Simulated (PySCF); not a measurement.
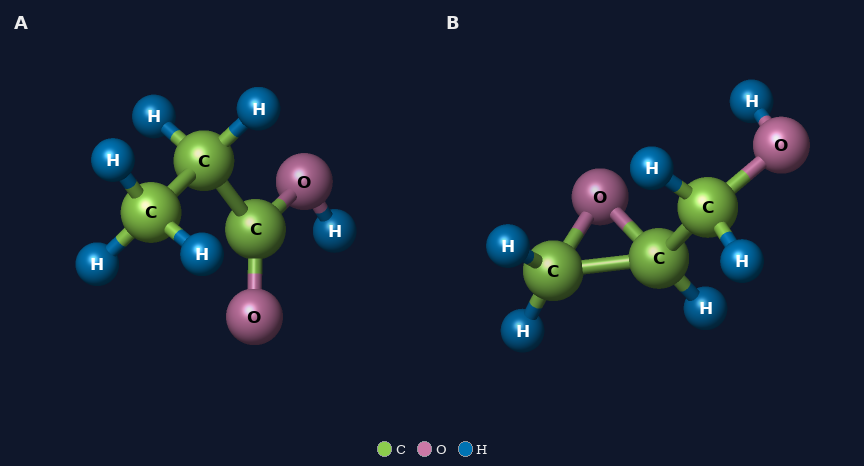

2 stationary structures of one formula. Geometries: PBE0-D3(BJ)/def2-SVP. Electronic energies: PBE0-D3(BJ)/def2-SVP (PySCF 2.14.0), without zero-point energy. No frequency run is at hand to confirm each as a minimum. Each is one conformer, not always the lowest.

**Are they conformers, stereoisomers or constitutional isomers?**

They are constitutional isomers of C3H6O2: A `CCC(=O)O`, B `OC[C@H]1CO1`.

**Which is lowest in energy, and by how much?**

A is lowest; B lies 218.1 kJ/mol above it.

Cost: of two timed runs behind this (PBE0-D3(BJ)/def2-SVP geometry optimisation; inputs of 11 atoms), the shorter took 24 s of wall time and the longer 80 s, on one thread (processor not recorded).
